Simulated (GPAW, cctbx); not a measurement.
# Where the spherical-atom model fails for Li₂O

Li₂O in the cubic space group Fm3̄m, with a = 4.673 Å. X-ray intensities were simulated from a density by PBE in GPAW (a 550 eV cutoff and 7 × 7 × 7 k-points), with known thermal motion and noise (60,000 counts for the strongest reflection, and 1 % on top), and then refined in cctbx with spherical atoms, as is usual. The goodness of fit tells how far the misfit exceeds the noise, for three ranges of the data; d is the spacing of the reflecting planes.

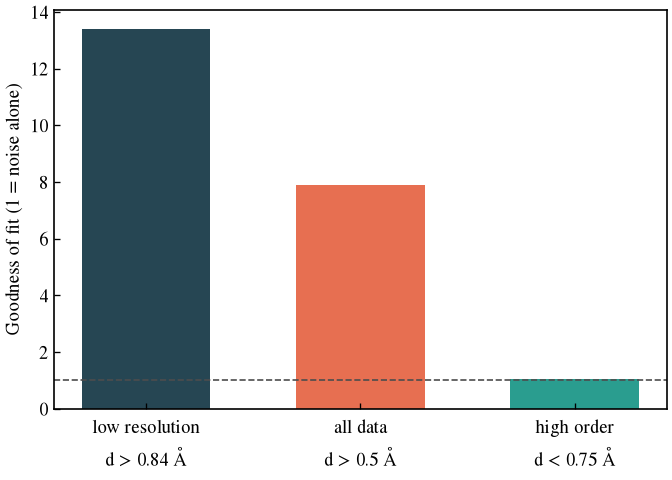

With the low-resolution data alone the goodness of fit is 13.4, with the high-order data 1.0. The shared and shifted outer electrons show at low angles; at high angles the cores do nearly all of the scattering, and they stay spherical. In all three fits the displacement parameters stay within 5 % or three standard uncertainties of the true ones.

Run times and hardware (Li2O), all on 1 thread of Intel Xeon at 2.80GHz (Skylake/Cascade Lake), shared host:

| program | run | level | atoms | k-mesh | cutoff | runs | wall time |
| --- | --- | --- | --- | --- | --- | --- | --- |
| GPAW | SCF and density | PBE | 3 | 7×7×7 | 550 eV | 1 | 17 s |
| cctbx | simulated reflections | – | – | – | – | 1 | 0.64 s |
| cctbx | refinement | – | – | – | – | 3 | 0.95 to 1.1 s each |

Each time is that of one step. Some steps read the files of earlier runs, which need not all be listed here.
